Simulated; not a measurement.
# 2 CH2O: molecular dynamics, part 2 of 2

Purpose: to follow the two partners and see whether they stay together, part or react. The start is relaxed first. Runs: 250 steps of 0.25 fs under a Langevin thermostat at 700 K; 250 steps of 0.5 fs under a Nosé-Hoover thermostat at 1000 K. SMILES of the start: C=O.C=O.

RKS PBE0/def2-SVP. The steps go on from the part before.

## (10) The trajectory

One step in 10; energies are changes from step 0:

```tsv
time (fs)	T (K)	potential energy change (meV/atom)	conserved energy change (meV/atom)	closest contact of the partners (Å)
0.0	1000	0.0	0.00	2.34
5.0	549	44.2	0.43	2.40
10.0	634	35.9	0.42	2.39
15.0	389	60.0	0.65	2.20
20.0	174	81.2	0.97	2.25
25.0	318	67.2	0.89	2.23
30.0	262	72.5	0.70	2.31
35.0	503	49.0	0.47	2.27
40.0	594	40.1	0.37	2.18
45.0	735	26.3	0.09	2.16
50.0	643	35.5	0.29	2.17
55.0	650	35.2	0.42	2.24
60.0	470	52.9	0.57	2.15
65.0	454	54.8	0.75	2.25
70.0	473	53.2	0.78	2.21
75.0	386	61.8	0.71	2.29
80.0	634	37.8	0.54	2.24
85.0	445	56.4	0.57	2.37
90.0	712	30.5	0.34	2.51
95.0	635	38.3	0.37	2.53
100.0	561	45.8	0.44	2.51
105.0	601	42.3	0.54	2.47
110.0	434	59.1	0.75	2.70
115.0	440	58.9	0.77	2.82
120.0	452	58.0	0.79	2.83
125.0	494	54.2	0.62	2.69
```

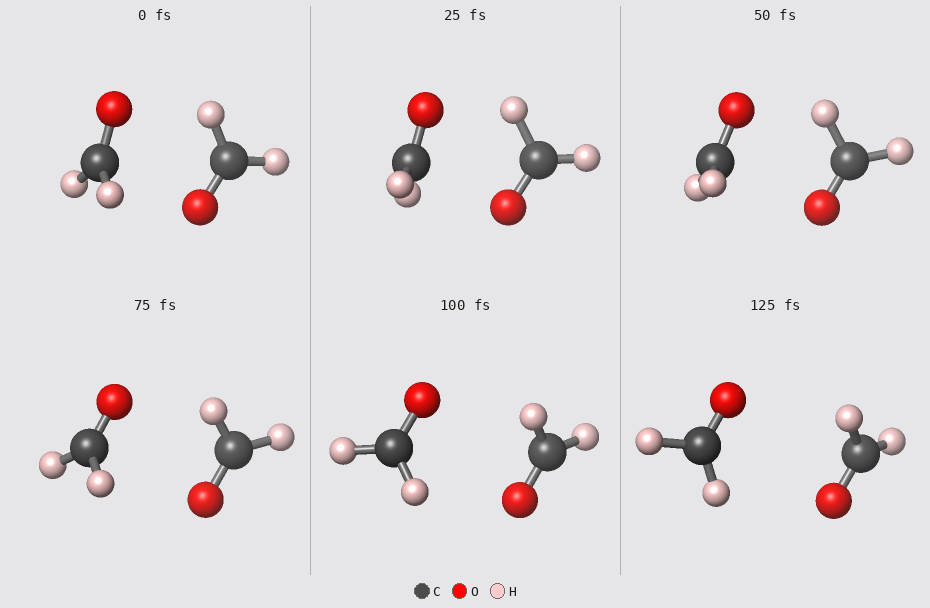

Six frames of the run, seen from a chosen angle. Sticks join atoms within a bonding distance in each frame.

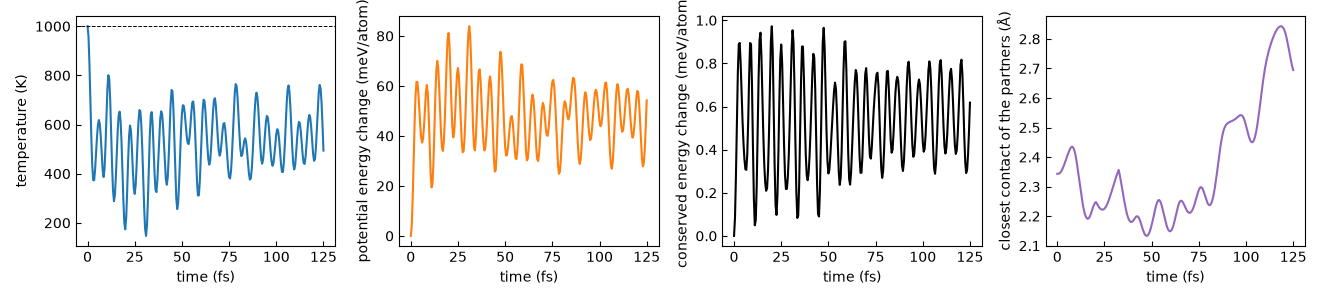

Traces against time; each panel has its own scale. The dashed line is the set temperature.

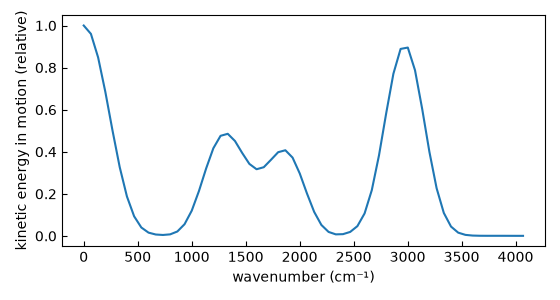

Power spectrum of the mass-weighted velocities; a run of 125 fs resolves no finer than about 530 cm⁻¹.

Maxima of the velocity power spectrum (cm⁻¹, relative height; resolution about 530 cm⁻¹): 1330 (49), 1870 (41), 3000 (90).

## (11) Positions and forces

Extended XYZ, with forces in eV/Å:

```xyz
8
time_fs=15.5 T=487 dE=0.4019
C     0.011    0.112   -1.523   -2.869    2.377    1.351
O     0.580   -0.733   -0.939    1.634   -1.808    0.725
H    -0.816    0.750   -0.909    1.410   -0.780   -1.469
H     0.204    0.330   -2.571    0.015    0.286   -0.988
C     0.063   -0.080    1.539   -3.342   -0.141   -1.454
O    -0.719    0.841    1.281    2.099   -1.650    0.848
H    -0.212   -1.160    1.204    0.448    1.247    0.709
H     1.006    0.003    2.086    0.606    0.470    0.278
8
time_fs=31.0 T=147 dE=0.6710
C    -0.004    0.132   -1.480    2.079    0.299   -4.850
O     0.573   -0.759   -0.967    0.605   -1.126    0.966
H    -0.751    0.743   -1.108   -2.228    1.467    1.907
H     0.263    0.461   -2.608   -0.326   -0.633    1.589
C     0.054   -0.095    1.556    0.066    5.706    1.851
O    -0.712    0.837    1.264    1.377   -2.908    0.258
H    -0.007   -1.111    1.262   -0.402   -1.588   -0.524
H     0.955    0.246    2.270   -1.171   -1.216   -1.198
8
time_fs=47.0 T=302 dE=0.5527
C     0.027    0.140   -1.542   -2.789    1.642    3.490
O     0.571   -0.772   -1.016    1.054   -1.032   -0.197
H    -0.748    0.777   -0.894    1.134   -0.817   -1.064
H     0.119    0.508   -2.525    0.700    0.221   -2.417
C     0.067   -0.039    1.681   -5.217   -1.053   -2.992
O    -0.717    0.804    1.239    1.965   -0.895    1.311
H    -0.278   -1.153    1.471    1.226    1.442    0.807
H     0.962    0.173    2.191    1.928    0.492    1.061
8
time_fs=62.5 T=650 dE=0.2834
C     0.011    0.165   -1.552    0.894   -0.825   -1.804
O     0.596   -0.780   -1.096   -0.175    0.069    1.016
H    -0.576    0.891   -0.938    0.048   -0.044   -0.188
H     0.136    0.244   -2.700   -0.743    0.791    1.003
C     0.010   -0.045    1.767    1.188    3.863   -0.742
O    -0.707    0.795    1.250    0.581   -1.473    0.767
H    -0.260   -1.051    1.976   -0.692   -1.721    0.226
H     1.083    0.276    2.090   -1.100   -0.659   -0.276
8
time_fs=78.0 T=728 dE=0.2272
C     0.029    0.167   -1.639    1.198   -2.318    0.348
O     0.618   -0.788   -1.129   -1.149    1.802   -1.677
H    -0.344    0.930   -0.967   -0.478    0.946    0.357
H    -0.188    0.312   -2.764    0.435   -0.447    0.997
C    -0.017   -0.006    1.851    0.700   -1.446    0.863
O    -0.710    0.771    1.273   -0.264    0.140   -0.003
H    -0.393   -0.971    2.396    0.046    1.131   -0.693
H     1.111    0.092    1.950   -0.488    0.192   -0.192
8
time_fs=94.0 T=559 dE=0.3661
C     0.040    0.159   -1.691    1.081   -0.266    2.842
O     0.643   -0.793   -1.187   -1.640    2.582   -1.265
H    -0.258    1.167   -1.127    0.698   -1.861   -0.401
H    -0.299    0.207   -2.720   -0.130   -0.475   -1.155
C    -0.030    0.022    1.914    0.549   -2.877    2.155
O    -0.723    0.750    1.322   -1.294    2.380   -1.853
H    -0.497   -0.681    2.669    0.297    0.095    0.041
H     1.060   -0.142    1.808    0.440    0.422   -0.365
8
time_fs=109.5 T=417 dE=0.4859
C     0.063    0.160   -1.725    0.244   -3.658   -2.806
O     0.650   -0.780   -1.246   -0.202    0.742    0.221
H    -0.087    1.069   -1.221   -0.428    2.080    1.072
H    -0.359    0.001   -2.826    0.383    0.830    1.583
C    -0.085    0.015    1.986    5.171   -1.996    0.363
O    -0.720    0.746    1.361   -3.694    2.979   -2.203
H    -0.280   -0.376    2.971   -0.833   -0.537    1.242
H     0.964   -0.230    1.576   -0.642   -0.441    0.529
8
time_fs=125.0 T=494 dE=0.4336
C     0.079    0.121   -1.802    0.065    2.830    2.696
O     0.667   -0.763   -1.285    0.871   -1.977    0.165
H     0.025    1.105   -1.142   -0.432   -0.912   -1.631
H    -0.413    0.055   -2.763   -0.523    0.046   -1.136
C    -0.049    0.033    2.015   -1.281   -1.194    3.583
O    -0.761    0.751    1.411   -0.474    1.284   -1.512
H    -0.259   -0.098    3.177    0.764    0.256   -1.321
H     0.648   -0.694    1.620    1.011   -0.333   -0.845
```

On run 2: Against a set 1000 K the second half averages 550 K with a spread of 100 K; 47 meV/atom has gone into potential energy, and a thermostat that acts over some 300 fs has not made it up in 125 fs. The conserved energy strays from its start by at most 0.97 meV/atom, 1.9 % of the mean kinetic energy, so a step of 0.5 fs is short enough over this time. The bonding pattern survives the run. The partners' closest contact goes from 2.34 to 2.69 Å: they stay in touch over this short run.

## (12) Summary of results

The summary covers parts 1 to 2.

| quantity | value |
| --- | --- |
| relaxation of the start | 10 moves, 0.159 eV lower |
| run 1: length | 250 steps of 0.25 fs |
| run 1: temperature, first and last step | 612 and 827 K |
| run 1: temperature, second half | mean 653 K, from 455 to 859 K |
| run 1: potential energy, second half | +37 meV/atom from this run's first step |
| run 1: bonds formed or broken | 0 |
| run 2: length | 250 steps of 0.5 fs |
| run 2: temperature, first and last step | 1000 and 494 K |
| run 2: temperature, second half | mean 550 K, from 376 to 764 K |
| run 2: potential energy, second half | +47 meV/atom from this run's first step |
| run 2: largest change of the conserved energy | 0.97 meV/atom |
| run 2: bonds formed or broken | 0 |

What this shows: Mean temperatures of the second halves: 653 K, 550 K. No bond formed or broke in any run. In the last run: the partners' closest contact goes from 2.34 to 2.69 Å: they stay in touch over this short run. 125 fs on 8 atoms is far too short and small for converged averages. The nuclei move classically, without zero-point motion, which matters most for hydrogen.

Wall-clock times with 8 atoms in the input: PBE0/def2-SVP relaxation, 29 s; PBE0/def2-SVP dynamics (2 runs), 7.1 to 7.4 min each. They ran on 2 threads of Arm Neoverse N1. Launch command: `dft run input.yaml --threads 2 --pin off --max-ram 3072MiB --backend cpu --events-out ev --progress --plain --runs-dir out`. Each time covers all that its run computed. The hosts were shared, and the program was a development build.
